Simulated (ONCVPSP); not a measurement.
# Nickel: generating and testing an ONCV potential

Do these settings give a usable potential? It is generated, then checked for transferability, scattering, ghosts and hardness.

The numbers are computed with ONCVPSP 4.0.1.1 (patched build) (PBE, scalar-relativistic, spin-unpolarised reference atom).

## Step 1: Starting point

Typed settings, in words:

```
element                 : nickel (Ni, Z = 28)
type                    : optimised norm-conserving Vanderbilt (ONCV)
frozen core             : [Ar]
valence charge          : 10
reference configuration : 3d8 4s2
partial waves           : 4s: rc 1.90 bohr, ncon 5, nbas 9, qcut 4.3 1/bohr, 2 projectors, debl 3.2 Ha; p scattering state at 0.1 Ha: rc 1.60 bohr, ncon 3, nbas 7, qcut 5.1 1/bohr, 2 projectors, debl 2.3 Ha; 3d: rc 1.35 bohr, ncon 3, nbas 7, qcut 9.2 1/bohr, 2 projectors, debl 3.8 Ha
local potential         : polynomial inside 1.00 bohr (lpopt 5, dvloc0 0 Ha)
core correction         : not asked for
```

The nodes and maxima of the atom's own shells, from an earlier all-electron run, set the scale for the radii.

All-electron outer shells of the reference configuration (PBE, scalar-relativistic, ld1.x):

| shell | level (eV) | outermost node (bohr) | outermost maximum (bohr) |
| --- | --- | --- | --- |
| 3p | -71.39 | 0.27 | 0.65 |
| 3d | -8.87 | – | 0.63 |
| 4s | -5.64 | 0.92 | 2.24 |
| 4p | -1.22 | 1.00 | 3.17 |

## Step 2: Generation

Contents of Ni.dat:

```
# ATOM AND REFERENCE CONFIGURATION
# atsym  z   nc   nv     iexc    psfile
  Ni 28.00    5    2        4      upf
#
#   n    l    f
    1    0    2.00
    2    0    2.00
    2    1    6.00
    3    0    2.00
    3    1    6.00
    3    2    8.00
    4    0    2.00
#
# PSEUDOPOTENTIAL AND OPTIMIZATION
# lmax
    2
#
#   l,   rc,      ep,       ncon, nbas, qcut
    0    1.90    0.00    5    9    4.30
    1    1.60    0.10    3    7    5.10
    2    1.35    0.00    3    7    9.20
#
# LOCAL POTENTIAL
# lloc, lpopt,  rc(5),   dvloc0
    4    5    1.00    0.00
#
# VANDERBILT-KLEINMAN-BYLANDER PROJECTORs
# l, nproj, debl
    0    2    3.20
    1    2    2.30
    2    2    3.80
#
# MODEL CORE CHARGE
# icmod, fcfact, rcfact
    0    0.00    0.00
#
# LOG DERIVATIVE ANALYSIS
# epsh1, epsh2, depsh
   -2.00    5.00    0.02
#
# OUTPUT GRID
# rlmax, drl
    6.00    0.01
#
# TEST CONFIGURATIONS
# ncnf
    4
# nvcnf
#   n    l    f
    2
    3    2    8.00
    4    0    1.00
#
    2
    3    2    8.00
    4    0    0.00
#
    2
    3    2    7.00
    4    0    0.00
#
    3
    3    2    8.00
    4    0    0.00
    4    1    2.00
#
```

Launch:

```sh
$ oncvpsp.x < Ni.dat > Ni.out
```

The output, Ni.out (without the consistency checks and plot data):

```text
ONCVPSP  (Optimized Norm-Conservinng Vanderbilt PSeudopotential)
scalar-relativistic version 4.0.1.1, modified

#   n    l    f        energy (Ha)
    1    0    2.00    -3.0179302E+02
    2    0    2.00    -3.6081658E+01
    2    1    6.00    -3.1041524E+01
    3    0    2.00    -4.0813551E+00
    3    1    6.00    -2.6234603E+00
    3    2    8.00    -3.2611809E-01
    4    0    2.00    -2.0737762E-01

Reference configufation results
  iterations    31
  all-electron total energy (Ha)   -1.52053716D+03

Begin loop to  construct optimized pseudo wave functions
and semi-local pseudopoentials for all angular momenta

   Wellstate for l =  0  n =  6
     eigenvalue =   2.9926
     asymptotic potential =   3.4926
     half-point radius =  3.4538

Calculating optimized projector #   1

 for l=   0

    Fraction of norm inside rc  0.207927
    Optimizing pswf for qcut=   4.30 a_B^-1,  ecut=   9.23 Ha
    Residual kinetic energy error=  1.81D-04 Ha

    Energy error per electron        Cutoff
         Ha          eV             Ha
         0.01000     0.27211        3.27
         0.00100     0.02721        5.28
         0.00010     0.00272       28.94
         0.00001     0.00027       60.56

Calculating optimized projector #   2

 for l=   0

    Fraction of norm inside rc  0.121679
    Optimizing pswf for qcut=   4.30 a_B^-1,  ecut=   9.23 Ha
    Residual kinetic energy error=  6.96D-03 Ha

    Energy error per electron        Cutoff
         Ha          eV             Ha
         0.01000     0.27211        8.92
         0.00100     0.02721       13.47
         0.00010     0.00272       62.80
         0.00001     0.00027       81.09

   Wellstate for l =  1  n =  4
     eigenvalue =   0.1000
     asymptotic potential =   0.6000
     half-point radius =  4.1002

   Wellstate for l =  1  n =  5
     eigenvalue =   2.4000
     asymptotic potential =   2.9000
     half-point radius =  2.7698

Calculating optimized projector #   1

 for l=   1

    Fraction of norm inside rc  0.081935
    Optimizing pswf for qcut=   5.11 a_B^-1,  ecut=  13.04 Ha
    Residual kinetic energy error=  1.42D-03 Ha

    Energy error per electron        Cutoff
         Ha          eV             Ha
         0.01000     0.27211        1.76
         0.00100     0.02721       17.74
         0.00010     0.00272       71.47

Calculating optimized projector #   2

 for l=   1

    Fraction of norm inside rc  0.192617
    Optimizing pswf for qcut=   5.11 a_B^-1,  ecut=  13.04 Ha
    Residual kinetic energy error=  3.63D-02 Ha

    Energy error per electron        Cutoff
         Ha          eV             Ha
         0.01000     0.27211       20.12
         0.00100     0.02721       84.48

   Wellstate for l =  2  n =  5
     eigenvalue =   3.4739
     asymptotic potential =   3.9739
     half-point radius =  2.6474

Calculating optimized projector #   1

 for l=   2

    Fraction of norm inside rc  0.784696
    Optimizing pswf for qcut=   9.21 a_B^-1,  ecut=  42.37 Ha
    Residual kinetic energy error=  5.36D-04 Ha

    Energy error per electron        Cutoff
         Ha          eV             Ha
         0.01000     0.27211       34.73
         0.00100     0.02721       40.75
         0.00010     0.00272      107.52

Calculating optimized projector #   2

 for l=   2

    Fraction of norm inside rc  0.125842
    Optimizing pswf for qcut=   9.21 a_B^-1,  ecut=  42.37 Ha
    Residual kinetic energy error=  3.43D-03 Ha

    Energy error per electron        Cutoff
         Ha          eV             Ha
         0.01000     0.27211       38.56
         0.00100     0.02721       63.96
         0.00010     0.00272      142.48

Construct Vanderbilt / Kleinmman-Bylander projectors

B matrix Hermiticity error, ll=   0
   1   2   -1.4600E-04

  Orthonormal projector coefficients  9.0140E+00  4.3025E+00

B matrix Hermiticity error, ll=   1
   1   2    1.1320E-04

  Orthonormal projector coefficients -1.1206E+01  3.0557E+00

B matrix Hermiticity error, ll=   2
   1   2   -3.8764E-04

  Orthonormal projector coefficients -7.3636E+00 -3.1772E+00

Pseudoatom total energy  -36.236184

Diagnostic tests using Vanderbilt-Kleinman-Bylander pseudopotentials
  1 or more projectors used as specified by nproj input data

   l    rcore       rmatch      e in        delta e   norm test  slope test

   0   1.9006610   1.9583692  -0.2073776  -0.0000002   1.0000269   1.0000190
run_diag: lschvkbbe ERROR   2   2   0  60  2.99262238E+00  2.64336014E+00
   0   1.9006610   1.9583692   2.9926224  -0.3492622   0.4590781   0.2747115

   1   1.6075378   1.6563462   0.1000000  -0.0009498   1.0006628   1.0006628
run_diag: lschvkbbe ERROR   2   2   1  60  2.40000000E+00  2.11000000E+00
   1   1.6075378   1.6563462   2.4000000  -0.2900000   0.0870201   0.1260395

   2   1.3515116   1.3925464  -0.3261181  -0.0001987   0.9999819   0.9997428
   2   1.3515116   1.3925464   3.4738819  -0.0006090   1.0002923   1.0002923

 Testing for bound ghosts
   n   l    E NL Schr. Eq   E Basis Diag.   E Cutoff

       0                       -2.493638     95.86  WARNING - GHOST(-)
   1   0       -0.207378       -0.191802     95.86

       1                       -1.765819     84.54  WARNING - GHOST(-)
   2   1       -0.045031        0.077254     84.54

   3   2       -0.326317       -0.322942    141.44

 Testing for highly-localized positive-energy ghosts
       l    <radius>/rc     E Basis Diag.   E Cutoff

Test configuration 0

   n   l     f        eae           eps        diff
   1   0  2.0000 -301.79302479
   2   0  2.0000  -36.08165790
   2   1  6.0000  -31.04152425
   3   0  2.0000   -4.08135507
   3   1  6.0000   -2.62346029
   3   2  8.0000   -0.32611809   -0.32631681   -1.99D-04
   4   0  2.0000   -0.20737762   -0.20737787   -2.43D-07

    Total energies and differences
      AE_ref= -1.52053716D+03  AE_tst= -1.52053716D+03  dif=  0.00D+00
      PS_ref= -3.62361836D+01  PS_tst= -3.62361836D+01  dif= -3.62D-13
      PSP excitation error=  3.62D-13

Test configuration 1

   n   l     f        eae           eps        diff
   1   0  2.0000 -302.12970706
   2   0  2.0000  -36.41105929
   2   1  6.0000  -31.37153017
   3   0  2.0000   -4.41610021
   3   1  6.0000   -2.95872329
   3   2  8.0000   -0.65871516   -0.65750663    1.21D-03
   4   0  1.0000   -0.48450941   -0.48382949    6.80D-04

    Total energies and differences
      AE_ref= -1.52053716D+03  AE_tst= -1.52019455D+03  dif=  3.43D-01
      PS_ref= -3.62361836D+01  PS_tst= -3.58937467D+01  dif=  3.42D-01
      PSP excitation error=  1.74D-04

Test configuration 2

   n   l     f        eae           eps        diff
   1   0  2.0000 -302.52322818
   2   0  2.0000  -36.79354193
   2   1  6.0000  -31.75492161
   3   0  2.0000   -4.80484065
   3   1  6.0000   -3.34774717
   3   2  8.0000   -1.04241554   -1.03707861    5.34D-03

    Total energies and differences
      AE_ref= -1.52053716D+03  AE_tst= -1.51955692D+03  dif=  9.80D-01
      PS_ref= -3.62361836D+01  PS_tst= -3.52582870D+01  dif=  9.78D-01
      PSP excitation error=  2.35D-03

Test configuration 3

psatom: WARNING lschvkbb convergence error n,l,iter=   1   0  32
ea(ii),et,emin,emax -7.358941E-01 -7.605104E-01 -7.605104E-01 -7.605104E-01
run_config: WARNING for fully non-local PS atom, stg. 1
 WARNING no output for configuration 4

Test configuration 4

   n   l     f        eae           eps        diff
   1   0  2.0000 -301.92839174
   2   0  2.0000  -36.20926496
   2   1  6.0000  -31.16957158
   3   0  2.0000   -4.21639397
   3   1  6.0000   -2.75883772
   3   2  8.0000   -0.45732459   -0.45595951    1.37D-03
   4   1  2.0000   -0.10355296   -0.10350274    5.02D-05

    Total energies and differences
      AE_ref= -1.52053716D+03  AE_tst= -1.52018794D+03  dif=  3.49D-01
      PS_ref= -3.62361836D+01  PS_tst= -3.58874563D+01  dif=  3.49D-01
      PSP excitation error=  4.96D-04
```

It took 2.4 s on 1 thread of Intel Xeon 6975P-C, shared host.

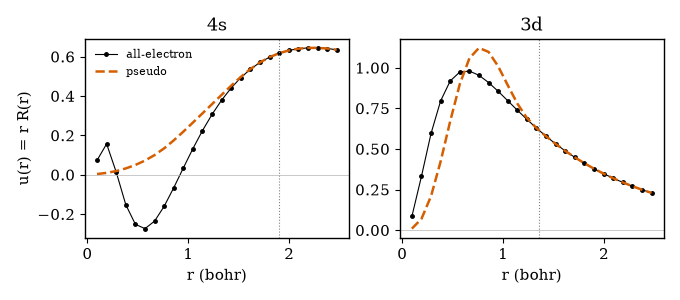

Bound waves of the atom and their pseudo partners (4s, 3d), with the matching radii dotted. The curves join 26 sampled radii, too few to resolve the innermost nodes.

## Step 3: The configuration tests of the same run

1 test gave no usable energy difference (3d7 4s0).

Energies count from the reference configuration 3d8 4s2; the error is all-electron less pseudo.

```csv
valence configuration,charge,ΔE all-electron (eV),error AE − PS (meV)
3d8 4s1,+1,9.323,+4.7
3d8 4s0,+2,26.674,+64
3d8 4s0 4p2,0,9.503,+13
```

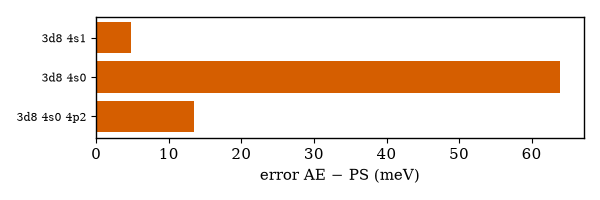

Error of the potential in each test configuration.

## Step 4: Logarithmic derivatives

Taken from the files of the generation run. The phase is arctan(r·R′/R) of the radial function R, unwrapped, with energies in Ha. A pole is an energy at which the radial function vanishes at the test radius. The pseudo phase is shifted by a multiple of π to meet the all-electron one at the reference energy. Levels narrower than the energy grid can be missing from the poles. The last column is the largest difference on the grid between −0.5 and +0.5 Ha.

| channel | radius (bohr) | reference (Ha) | poles AE | poles PS | window around the reference with phases within 0.05 rad (Ha) | largest difference near zero (rad) |
| --- | --- | --- | --- | --- | --- | --- |
| s | 1.92 | -0.21 | 2.32 | 2.32 | the whole range | 0.001 |
| p | 1.63 | 0.10 | none | -1.69 | above -1.3 | 0.002 |
| d | 1.37 | -0.33 | 0.41 | 0.41 | the whole range | 0.000 |

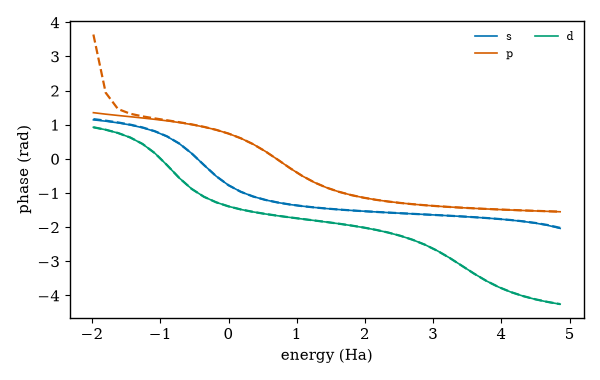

Phases by channel: all-electron solid, pseudo dashed.

## Step 5: Convergence and ghost test

From the same output: the cutoffs (Ha) at which the residual kinetic energy of the hardest occupied pseudo-wave falls to 1 and 0.1 mHa per electron are 41 Ha and 108 Ha.

The program's own ghost test: GHOST(-) flagged for s at -67.9 eV, p at -48.1 eV; no localised positive-energy state flagged.

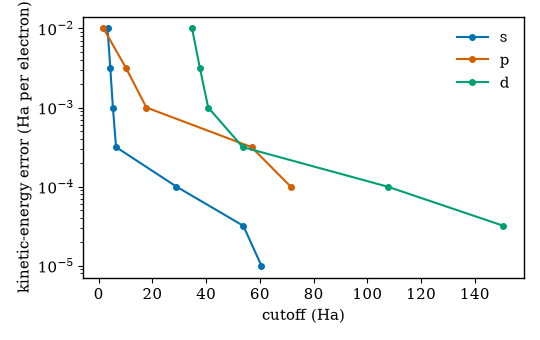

Convergence profile of the first projector's wave in each channel.

## Step 6: Results

```
                                                quantity                                   value
  cutoffs for 1 and 0.1 mHa per electron, occupied waves                        41 Ha and 108 Ha
                                            bound ghosts          s at -67.86 eV, p at -48.05 eV
                                          GHOST(+) flags                      none at low energy
                            largest test error (AE − PS)  +64 meV, for 3d8 4s0 (1 test unsolved)
largest phase difference near zero energy, channels read                               0.002 rad
```

In words: A bound ghost (s, p) makes it unfit for use: electrons can fall into a state that the atom doesn't have. The worst unpolarised test, 3d8 4s0, is off by 64 meV on 26.7 eV; by total energies transferability rates as fair where solved. Of the tests 1 gave no usable energy difference, which is a warning in itself. The potential is hard: the looser tolerance needs 41 Ha. The tighter tolerance needs 108 Ha, and converged work needs a cutoff nearer that. At the looser tolerance the 3d wave is the slowest; 4s needs 5 Ha. Near zero energy the phases of the channels with partial waves agree within 0.002 rad. The pseudo curves have a pole with no partner nearby in the atom's: p at -1.69 Ha. All of this concerns the isolated atom, not yet a solid.
